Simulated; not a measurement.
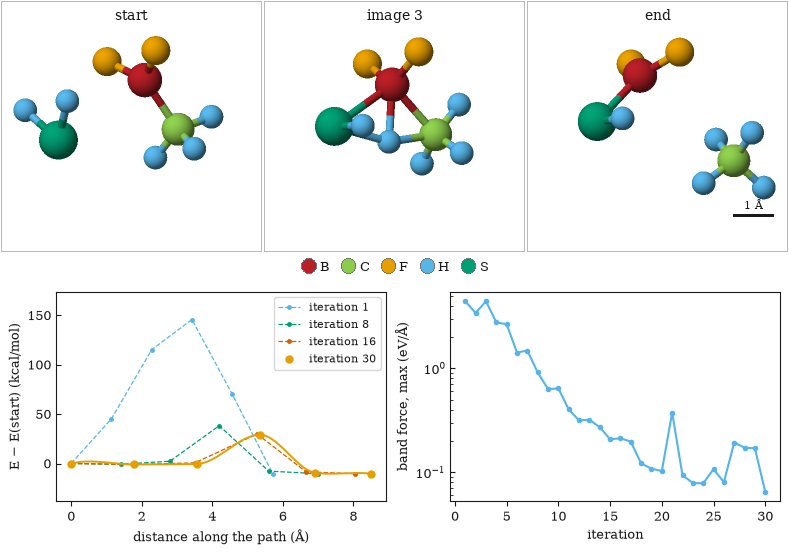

A nudged-elastic-band calculation for CH5BF2S, made up of CH3BF2 and H$_{2}$S. Images are numbered from 0 (start) to 5 (end). The plot follows the band through its iterations. Style: ball-and-stick. Shown at a tilt.

The calculation used an electronic-structure code, RKS revPBE-D4/def2-SVPD. Set-up: 4 movable images; climbing image.

Did the band converge, and can the barrier be trusted?

Answer. The run is converged, with reservations. The band converged in 30 iterations. The largest component of the band force went from 4.4 to 0.065 eV/Å. The climbing image converged on the top of the path. The largest force component is 1.01 eV/Å at the start and 0.99 eV/Å at the end; unless such forces sit on atoms held in place, that end is no minimum, and the barrier measured from it can be far off. The first iteration put the highest image at 145.8 kcal/mol. Forward barrier 29.0 kcal/mol, backward barrier 39.4 kcal/mol, with image 3 at the top; the reaction energy is −10.3 kcal/mol.

Limits of the set-up: the start holds two separate molecules, 3.0 Å apart at their closest, whose relative position is a soft coordinate.

The run took 5.7 min on 4 threads of Arm Neoverse N1 (shared host).
